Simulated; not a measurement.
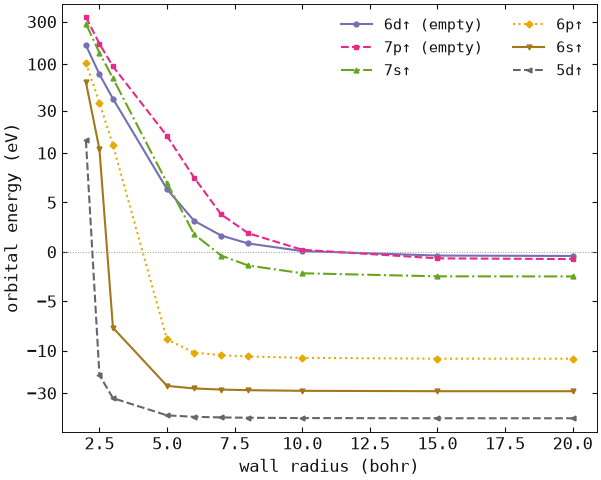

Atomic francium (Fr); electrons: [Rn] 7s1 (high spin). It is put inside a hard spherical wall of varying radius. Computed with the in-house radial solver: scalar-relativistic Kohn-Sham, LDA (Slater exchange, Perdew-Wang correlation), spin-polarised, spherical densities, finite nucleus. The plot shows the outer orbital energies (spin up), on a scale that is linear within ±10 eV and logarithmic beyond.

Describe the level shifts under confinement.

Answer. The levels rise as the wall closes in: 7s↑ goes from −2.49 eV at 20 bohr to 284.3 eV at 2 bohr and passes zero between 7 and 6 bohr. On compression 6d↑ drops below 7p↑ between 15 and 10 bohr and 6d↑ drops below 7s↑ between 6 and 5 bohr; in each crossing pair the level of higher l rises less. The fastest to rise is 7p↑ (by 338.1 eV), the slowest 5d↑ (by 71.5 eV): the wall presses hardest on the most extended orbitals.

Time and hardware: 10 timed runs behind this took 0.35 to 0.39 s of wall time each (median 0.37 s), on one thread (processor not recorded).
